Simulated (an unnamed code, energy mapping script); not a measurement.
# VN in the zinc-blende structure: exchange couplings from total energies, part 3 of 3

Aim: the exchange couplings of VN in the zinc-blende structure from the energies of a few collinear orders, and the ordering temperature that they give.

PBE with U = 3.2 eV on V d, ortho-atomic projectors; plane waves, U on orthogonalised atomic orbitals unless named otherwise, collinear spin, no spin–orbit coupling.

So far. Step 9 (Parallel start in cell C (6 atoms)): The run ends ferromagnetic. For each magnetic atom its energy differs from the parallel run of the first cell by -0.65 meV, an error that one common reference would have brought in. Step 10 (Order 6: uncompensated ++−, cell C of 6 atoms): The run ends ferrimagnetic, 186.79 meV a magnetic atom above the parallel order of its cell (energies taken at zero occupation width, not the printed F).

## (11) Run 7 (parallel; cell D, 6 atoms)

The parallel order again, as the reference for this cell.

This run holds the same structure in another cell (b 3.248 → 4.593 Å, c 7.262 → 5.625 Å, α 102.9 → 114.1°, β 102.9 → 106.8°).

input.yaml reads:

```yaml
crystal:
  lattice:
    - [0.0, -2.296510482, -2.296510482]
    - [-4.593020964, 0.0, 0.0]
    - [2.296510482, 4.593020964, -2.296510482]
  atoms:
    - { symbol: V, position: [0.666666667, 0.666666667, 0.333333333], spin: 2.0 }
    - { symbol: V, position: [0.333333333, 0.333333333, 0.666666667], spin: 2.0 }
    - { symbol: V, position: [0.0, 0.0, 0.0], spin: 2.0 }
    - { symbol: "N", position: [0.166666667, 0.416666667, 0.333333333] }
    - { symbol: "N", position: [0.833333333, 0.083333333, 0.666666667] }
    - { symbol: "N", position: [0.5, 0.75, 0.0] }
magnetization:
  spin_polarized: true
kpoints:
  mp_grid: { grid: [8, 8, 8] }
hamiltonian:
  xc: pbe
  hubbard:
    sites:
      - { species: V, l: d, u_eff: 3.2 }
      - { site: 0, l: d, u_eff: 3.2, starting_ns: [{ spin: up, occupation_matrix: v1_major }, { spin: down, occupation_matrix: v1_minor }] }
      - { site: 1, l: d, u_eff: 3.2, starting_ns: [{ spin: up, occupation_matrix: v1_major }, { spin: down, occupation_matrix: v1_minor }] }
      - { site: 2, l: d, u_eff: 3.2, starting_ns: [{ spin: up, occupation_matrix: v1_major }, { spin: down, occupation_matrix: v1_minor }] }
    projectors: ortho-atomic
    occupation_matrices:
      v1_major:
        matrix:
          - [0.882, 0.0, 0.0, 0.0, 0.0]
          - [0.0, 0.392, 0.0, 0.0, 0.0]
          - [0.0, 0.0, 0.392, 0.0, 0.0]
          - [0.0, 0.0, 0.0, 0.882, 0.0]
          - [0.0, 0.0, 0.0, 0.0, 0.392]
      v1_minor:
        matrix:
          - [0.072, 0.0, 0.0, 0.0, 0.0]
          - [0.0, 0.165, 0.0, 0.0, 0.0]
          - [0.0, 0.0, 0.165, 0.0, 0.0]
          - [0.0, 0.0, 0.0, 0.072, 0.0]
          - [0.0, 0.0, 0.0, 0.0, 0.165]
scf:
  occupations: { method: fermi_dirac, width: 0.05 }
output:
  eigenvalues: true
```

Launch:

```bash
$ dft run input.yaml --threads 4 --pin off --max-ram 8192MiB --backend cpu --events-out ev --progress --plain --runs-dir out
```

Numbers of over 12 decimals in the logs are rounded to 6 here.

What it wrote:

```text
[...]
Crystal: 6 atoms, lattice volume = 72.670 Å³
Basis set: ecut = 420 eV, 1391 PW (Γ)
Bands: 36, of which v1, the nominal top of the filled ones, is band 27 counted from 1 (26 counted from 0)
Symmetry: 12 space group operations
[...]
k-points: 95 of 512 (time reversal used)
[...]
Starting moments: Σ|m| = 6 μB on 3 of 6 sites
[...]
k-point 1 ↑: bands = [... 23 lower, 8.4567, 10.3163, 10.3407, 10.7672, 10.8260, 11.1090, 11.3376, 12.2623, ... 5 higher]
  k-point 2 ↑: bands = [... 23 lower, 8.7623, 10.2756, 10.3765, 10.6142, 10.7140, 11.1048, 11.2955, 12.1774, ... 5 higher]
  k-point 94 ↓: bands = [... 23 lower, 8.9543, 12.6658, 14.2097, 14.2097, 14.5796, 15.3204, 15.3204, 15.5820, ... 5 higher]
Occupation matrices written to <dir>
[key lines of the parts left out:]
SCF converged after 15 iterations
Magnetization: 6.0000 μB (30.0000 up, 24.0000 down)
Free energy (F): -9885.739942 eV
Fermi energy:    11.621345 eV
```

It took 17 s on 4 threads of Arm Neoverse V2, shared host; peak memory 0.67 GiB.

The run ends ferromagnetic. For each magnetic atom its energy differs from the parallel run of the first cell by -0.58 meV, an error that one common reference would have brought in.

## (12) Order 8: uncompensated ++−, cell D of 6 atoms

This order reverses 6.67 of the 12 neighbours at 3.25 Å, 2.67 of the 6 neighbours at 4.59 Å and 8 of the 24 neighbours at 5.62 Å, counted for an average magnetic atom.

input.yaml, as its differences from that of step 11:

```diff
@@ -8,3 +8,3 @@
     - { symbol: V, position: [0.333333333, 0.333333333, 0.666666667], spin: 2.0 }
-    - { symbol: V, position: [0.0, 0.0, 0.0], spin: 2.0 }
+    - { symbol: V, position: [0.0, 0.0, 0.0], spin: -2.0 }
     - { symbol: "N", position: [0.166666667, 0.416666667, 0.333333333] }
@@ -23,3 +23,3 @@
       - { site: 1, l: d, u_eff: 3.2, starting_ns: [{ spin: up, occupation_matrix: v1_major }, { spin: down, occupation_matrix: v1_minor }] }
-      - { site: 2, l: d, u_eff: 3.2, starting_ns: [{ spin: up, occupation_matrix: v1_major }, { spin: down, occupation_matrix: v1_minor }] }
+      - { site: 2, l: d, u_eff: 3.2, starting_ns: [{ spin: up, occupation_matrix: v1_minor }, { spin: down, occupation_matrix: v1_major }] }
     projectors: ortho-atomic
```

What it wrote:

```text
[...]
Crystal: 6 atoms, lattice volume = 72.670 Å³
Basis set: ecut = 420 eV, 1391 PW (Γ)
Bands: 36, of which v1, the nominal top of the filled ones, is band 27 counted from 1 (26 counted from 0)
Symmetry: 4 space group operations
[...]
k-points: 95 of 512 (time reversal used)
[...]
Starting moments: Σ|m| = 6 μB on 3 of 6 sites
[...]
k-point 1 ↑: bands = [... 23 lower, 8.6443, 10.5421, 10.9126, 11.0952, 11.2331, 12.0300, 12.5750, 14.0209, ... 5 higher]
  k-point 2 ↑: bands = [... 23 lower, 8.8527, 10.4737, 10.8427, 10.9194, 11.1736, 11.9589, 13.2384, 14.1154, ... 5 higher]
  k-point 94 ↓: bands = [... 23 lower, 9.0100, 11.2217, 11.6365, 12.0350, 13.4438, 13.7148, 14.2932, 14.9814, ... 5 higher]
Occupation matrices written to <dir>
[key lines of the parts left out:]
SCF converged after 21 iterations
Magnetization: 2.0424 μB (28.0212 up, 25.9788 down)
Free energy (F): -9885.120552 eV
Fermi energy:    11.631084 eV
```

Run time: 23 s. Hardware: 4 threads; peak memory 0.69 GiB; 89 s of CPU time.

The run ends ferrimagnetic, 207.41 meV a magnetic atom above the parallel order of its cell (energies taken at zero occupation width, not the printed F).

## (13) Order 9: parallel, cell E of 6 atoms

A new cell needs its own zero of energy.

This run holds the same structure in another cell (b 4.593 → 3.248 Å, c 5.625 → 7.955 Å, α 114.1 → 90.0°, β 106.8 → 90.0°, γ 90.0 → 120.0°).

input.yaml reads:

```yaml
crystal:
  lattice:
    - [0.0, 2.296510482, 2.296510482]
    - [-2.296510482, 0.0, -2.296510482]
    - [-4.593020964, -4.593020964, 4.593020964]
  atoms:
    - { symbol: V, position: [0.0, 0.0, 0.0], spin: 2.0 }
    - { symbol: V, position: [0.333333333, 0.666666667, 0.666666667], spin: 2.0 }
    - { symbol: V, position: [0.666666667, 0.333333333, 0.333333333], spin: 2.0 }
    - { symbol: "N", position: [0.333333333, 0.666666667, 0.916666667] }
    - { symbol: "N", position: [0.666666667, 0.333333333, 0.583333333] }
    - { symbol: "N", position: [0.0, 0.0, 0.25] }
magnetization:
  spin_polarized: true
kpoints:
  mp_grid: { grid: [9, 9, 4] }
hamiltonian:
  xc: pbe
  hubbard:
    sites:
      - { species: V, l: d, u_eff: 3.2 }
      - { site: 0, l: d, u_eff: 3.2, starting_ns: [{ spin: up, occupation_matrix: v1_major }, { spin: down, occupation_matrix: v1_minor }] }
      - { site: 1, l: d, u_eff: 3.2, starting_ns: [{ spin: up, occupation_matrix: v1_major }, { spin: down, occupation_matrix: v1_minor }] }
      - { site: 2, l: d, u_eff: 3.2, starting_ns: [{ spin: up, occupation_matrix: v1_major }, { spin: down, occupation_matrix: v1_minor }] }
    projectors: ortho-atomic
    occupation_matrices:
      v1_major:
        matrix:
          - [0.882, 0.0, 0.0, 0.0, 0.0]
          - [0.0, 0.392, 0.0, 0.0, 0.0]
          - [0.0, 0.0, 0.392, 0.0, 0.0]
          - [0.0, 0.0, 0.0, 0.882, 0.0]
          - [0.0, 0.0, 0.0, 0.0, 0.392]
      v1_minor:
        matrix:
          - [0.072, 0.0, 0.0, 0.0, 0.0]
          - [0.0, 0.165, 0.0, 0.0, 0.0]
          - [0.0, 0.0, 0.165, 0.0, 0.0]
          - [0.0, 0.0, 0.0, 0.072, 0.0]
          - [0.0, 0.0, 0.0, 0.0, 0.165]
scf:
  occupations: { method: fermi_dirac, width: 0.05 }
output:
  eigenvalues: true
```

What it wrote:

```text
[...]
Crystal: 6 atoms, lattice volume = 72.670 Å³
Basis set: ecut = 420 eV, 1407 PW (Γ)
Bands: 36, of which v1, the nominal top of the filled ones, is band 27 counted from 1 (26 counted from 0)
Symmetry: 18 space group operations
[...]
k-points: 43 of 324 (time reversal used)
[...]
Starting moments: Σ|m| = 6 μB on 3 of 6 sites
[...]
k-point 1 ↑: bands = [... 23 lower, 7.7329, 10.3272, 10.3272, 10.4651, 10.4651, 11.0015, 11.0015, 13.1895, ... 5 higher]
  k-point 2 ↑: bands = [... 23 lower, 7.6884, 10.3445, 10.3445, 10.3445, 10.3445, 11.1333, 11.1333, 12.9227, ... 5 higher]
  k-point 42 ↓: bands = [... 23 lower, 8.8526, 13.1704, 13.1704, 13.1704, 14.8016, 14.8016, 14.8016, 15.7626, ... 5 higher]
Occupation matrices written to <dir>
[key lines of the parts left out:]
SCF converged after 15 iterations
Magnetization: 6.0000 μB (30.0000 up, 24.0000 down)
Free energy (F): -9885.738562 eV
Fermi energy:    11.617632 eV
```

The job ended after 7.1 s (4 threads; peak memory 0.47 GiB; 27 s of CPU time).

The run ends ferromagnetic. For each magnetic atom its energy differs from the parallel run of the first cell by 0.05 meV, an error that one common reference would have brought in.

## (14) Uncompensated ++− start in cell E (6 atoms)

This order reverses 4 of the 12 neighbours at 3.25 Å, 4 of the 6 neighbours at 4.59 Å and 12 of the 24 neighbours at 5.62 Å, counted for an average magnetic atom.

input.yaml, as its differences from that of step 13:

```diff
@@ -8,3 +8,3 @@
     - { symbol: V, position: [0.333333333, 0.666666667, 0.666666667], spin: 2.0 }
-    - { symbol: V, position: [0.666666667, 0.333333333, 0.333333333], spin: 2.0 }
+    - { symbol: V, position: [0.666666667, 0.333333333, 0.333333333], spin: -2.0 }
     - { symbol: "N", position: [0.333333333, 0.666666667, 0.916666667] }
@@ -23,3 +23,3 @@
       - { site: 1, l: d, u_eff: 3.2, starting_ns: [{ spin: up, occupation_matrix: v1_major }, { spin: down, occupation_matrix: v1_minor }] }
-      - { site: 2, l: d, u_eff: 3.2, starting_ns: [{ spin: up, occupation_matrix: v1_major }, { spin: down, occupation_matrix: v1_minor }] }
+      - { site: 2, l: d, u_eff: 3.2, starting_ns: [{ spin: up, occupation_matrix: v1_minor }, { spin: down, occupation_matrix: v1_major }] }
     projectors: ortho-atomic
```

What it wrote:

```text
[...]
Crystal: 6 atoms, lattice volume = 72.670 Å³
Basis set: ecut = 420 eV, 1407 PW (Γ)
Bands: 36, of which v1, the nominal top of the filled ones, is band 27 counted from 1 (26 counted from 0)
Symmetry: 6 space group operations
[...]
k-points: 43 of 324 (time reversal used)
[...]
Starting moments: Σ|m| = 6 μB on 3 of 6 sites
[...]
k-point 1 ↑: bands = [... 23 lower, 8.2906, 10.4085, 10.4085, 10.8271, 10.8271, 13.6092, 14.3562, 14.9742, ... 5 higher]
  k-point 2 ↑: bands = [... 23 lower, 8.2764, 10.3549, 10.3549, 10.8930, 10.8930, 13.3865, 14.9147, 15.0623, ... 5 higher]
  k-point 42 ↓: bands = [... 23 lower, 8.8024, 11.2328, 11.5528, 12.4282, 12.7319, 13.0376, 14.2346, 14.6013, ... 5 higher]
Occupation matrices written to <dir>
[key lines of the parts left out:]
SCF converged after 19 iterations
Magnetization: 2.0576 μB (28.0288 up, 25.9712 down)
Free energy (F): -9885.301879 eV
Fermi energy:    11.646226 eV
```

Run time: 7.7 s. Hardware: 4 threads; peak memory 0.48 GiB.

The run ends ferrimagnetic, 146.16 meV a magnetic atom above the parallel order of its cell (energies taken at zero occupation width, not the printed F).

## (15) From energies to couplings

Each energy difference is a sum of couplings weighted by the pairs that the order reverses. A few near shells are fitted to the differences by least squares. Energies are those extrapolated to zero occupation width, not the free energies F.

The orders side by side; each is measured from the parallel order in the same cell and on the same mesh:

```tsv
order	atoms	energy (meV a magnetic atom)	moments (μB)	moments kept as typed	opposed neighbours at 3.25, 4.59, 5.62 Å
parallel in cell A	4	0.00	1.64	yes	0, 0, 0
compensated +− in cell A	4	203.84	1.44	yes	6, 6, 12
parallel in cell B	4	0.00	1.64	yes	0, 0, 0
compensated +− in cell B	4	264.34	1.39	yes	8, 0, 16
parallel in cell C	6	0.00	1.64	yes	0, 0, 0
uncompensated ++− in cell C	6	186.79	1.33 to 1.53	yes	5.33, 1.33, 16
parallel in cell D	6	0.00	1.64	yes	0, 0, 0
uncompensated ++− in cell D	6	207.41	1.30 to 1.49	yes	6.67, 2.67, 8
parallel in cell E	6	0.00	1.64	yes	0, 0, 0
uncompensated ++− in cell E	6	146.16	1.42 to 1.56	yes	4, 4, 12
```

Couplings from the energies, with E = −Σ J e·e over ordered pairs:

```tsv
pair	distance (Å)	neighbours	J (meV)
V–V	3.25	12	14.1
V–V	4.59	6	0.575
V–V	5.62	24	1.20
V–V	6.50	12	-0.196
```

These orders cannot tell some unfitted shells from fitted ones: the value at 3.25 Å holds J(3.25) + 4 J(8.59); other unfitted shells add to the values wholly or in part.

Adding the shell at 7.26 Å gives 14, 0.47, 1.2, -0.16 and 0.14 meV and a mean-field temperature of 1540 K, an exact solve that tests nothing.

Limits of this fit: moments change by up to 21 % between orders; some orders are gapless and others have a gap.

In mean field these couplings order at 1539 K, at q = 0 (the pattern repeats with the chemical cell).

## (16) Finite temperature

Mean field ignores fluctuations and overstates the ordering temperature, so the model is also sampled. The heat capacity peaks where order sets in.

Classical unit spins with these couplings on 8×8×8 copies of a cell that holds the lowest order (512 spins), heat-bath sweeps, cooled from random directions, 831 sweeps to settle and 2493 measured at each temperature, averaged over 4 runs.

```tsv
T (K)	order along the lowest pattern	net moment	heat capacity (k_B a spin)
185	0.95	0.95	1.03
316	0.92	0.92	1.09
512	0.85	0.85	1.18
644	0.81	0.81	1.27
775	0.75	0.75	1.32
971	0.65	0.65	1.61
1102	0.56	0.56	1.85
1234	0.42	0.42	2.12
1365	0.23	0.23	1.19
1561	0.12	0.12	0.37
1692	0.10	0.10	0.25
```

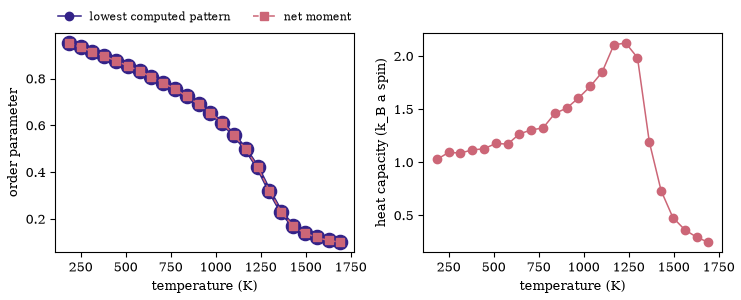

Order parameter and heat capacity against temperature.

The smoothed heat capacity peaks at 1209 K.

## (17) Outcome

```yaml
lowest_order_tried: parallel
largest_fitted_value_a_combination_of_shells_v_v_at_3p25_a: 14.1 meV
ordering_temperature_mean_field: 1539 K
heat_capacity_peak_monte_carlo: 1209 K
```

In words: Of the orders tried, VN in the zinc-blende structure prefers parallel moments under PBE+U (3.2 eV), and the heat capacity of the fitted model peaks near 1209 K (Monte Carlo, classical spins). The largest fitted value is 14 meV, at 3.25 Å. It is a combination of shells that these orders cannot split, so neither its size nor its sign can be laid on that pair alone. The orders also reverse pairs at 7.26 Å, which are not fitted, so the fitted values hold their part too. With 5 differences for 4 couplings the fit misses by 1.7 meV at most, a small part of the spread. In the fitted orders moments change by up to 21 % against the parallel run of the same cell, so a model of fixed spins is doubtful here. The fit is in doubt: some orders are gapless and others have a gap. The couplings are then rough, the small ones most of all. Monte Carlo puts the peak at 0.79 of the mean-field temperature, since mean field leaves out fluctuations. In tests on simple cubic and body-centred models such peaks lay 5 to 6 % under the bulk value. The cell was built from a prototype and relaxed; a distortion that needs a larger cell, or another structure that the compound may prefer, is not captured.

[Logs and program files are shortened in this print: banners, set-up blocks, solver, clock and traceback lines can be left out without a mark of their own.]

[Logs are printed without paths, hosts, clocks, repeated set-up lines and the standing remarks that a program may print on its own settings, such as how far it seeks lower states.]

[Hosts, paths, dates, database ids (printed as entryN), source tags and the programs' standing remarks are cut or masked in the printed files.]

[Where a cell is said to come from a database of computed structures, the database is the Materials Project.]
